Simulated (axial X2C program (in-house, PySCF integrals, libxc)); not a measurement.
CfH: relativistic diatomic calculation

- system: CfH, single determinant with Ω = 15/2 (not the lowest found).
- method: PBE0, two-component X2C with atomic mean-field Coulomb and Gaunt terms, Cf dyall-cv3z, H dyall-v3z (cores contracted) (axial X2C program (in-house, PySCF integrals, libxc))

### The input
```
{"zs": [98, 1], "q": 0, "bas": ["dyall-cv3z", "dyall-v3z"], "levels": ["PBE0", "HF", "BHandHLYP", "B97-3", "PBEsol"], "cc": true, "r0": 2.0, "thr": -2.0, "nmax": 140}
```

The line is the task of a batch: nuclear charges, charge, bases, the levels to run, a first guess of the distance and further settings. This report covers PBE0 with spin-orbit coupling. The log is that of the reference distance 2.065 Å, started from orbitals converged before.

The run was one of a batch that the task file lists, launched with:
```bash
python <driver script> task.json out
```

### The program's output
```
two-component X2C + atomic mean field  PBE0
basis functions 230  fitting functions 1051  grid points 5070
iter        total energy     max residual
   1     -33017.178824051     3.57e-05
   2     -33017.178824193     3.25e-05
   3     -33017.178824242     2.57e-05
   4     -33017.178824384     1.59e-05
   5     -33017.178824419     6.04e-06
   6     -33017.178824425     5.32e-06
   7     -33017.178824429     1.59e-06
   8     -33017.178824429     9.19e-07
converged
one-electron -44724.33905612  Coulomb 12269.93186354  exact exchange -134.98190654  xc functional -414.56936486  nuclear repulsion 25.11349476  atomic mean-field constant -38.33385521
```

### The points of the curve

| R (Å) | E (hartree) | dipole (D; origin at the first atom, positive when the second is positive) | highest filled (eV) | lowest empty (eV) |
| --- | --- | --- | --- | --- |
| 1.796 | −33017.169212 | −2.03 | −3.84 | −1.94 |
| 1.879 | −33017.174731 | −2.24 | −3.88 | −2.00 |
| 1.941 | −33017.177189 | −2.39 | −3.91 | −2.04 |
| 2.003 | −33017.178485 | −2.55 | −3.95 | −2.08 |
| 2.065 | −33017.178824 | −2.70 | −3.99 | −2.13 |
| 2.137 | −33017.178243 | −2.88 | −4.04 | −2.18 |
| 2.210 | −33017.176832 | −3.05 | −4.09 | −2.23 |
| 2.303 | −33017.174115 | −3.27 | −4.16 | −2.30 |
| 2.416 | −33017.169864 | −3.50 | −4.24 | −2.37 |

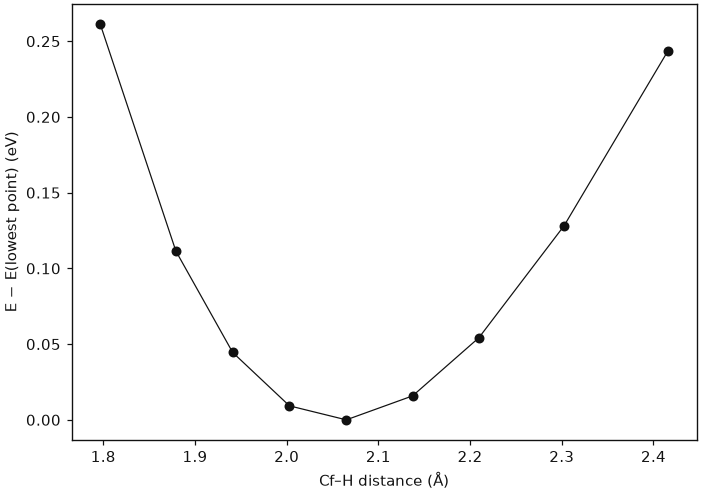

Fig. 1: Energy at 9 bond lengths, for one set of occupations held fixed; the line joins the points. A polynomial of degree 6 through 9 points gives rₑ = 2.059 Å, ωₑ = 1236 cm⁻¹, ωₑxₑ = 21 cm⁻¹ and Bₑ = 3.962 cm⁻¹. The minimum lies 1.37 eV below Cf + H, each computed as one determinant at the same level.

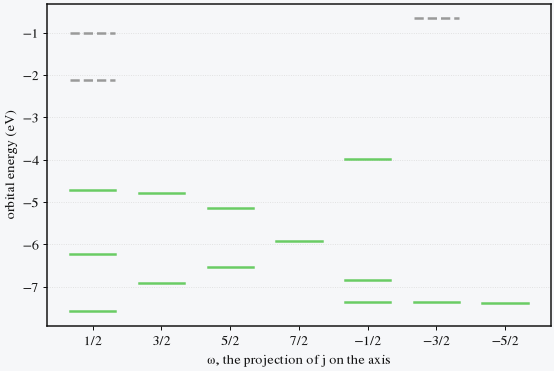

Fig. 2: Orbital energies near the frontier at 2.06 Å, filled (solid) and empty (dashed). The highest filled spinor (−1/2; 58 % Cf s, 19 % Cf p) lies at −3.99 eV, the lowest empty one (1/2; 52 % Cf s, 22 % Cf p) at −2.13 eV.

### Results in brief

| quantity | value |
| --- | --- |
| outcome | converged |
| bond length rₑ | 2.059 Å |
| ωₑ | 1236 cm⁻¹ |
| energy at the minimum | −33017.17883 hartree |
| depth below the fragments | 1.37 eV |
| hardware | 2 threads of Arm Neoverse V2, 24 GiB of memory available, shared host |
| wall time | 6.5 s (CPU time 13 s) |
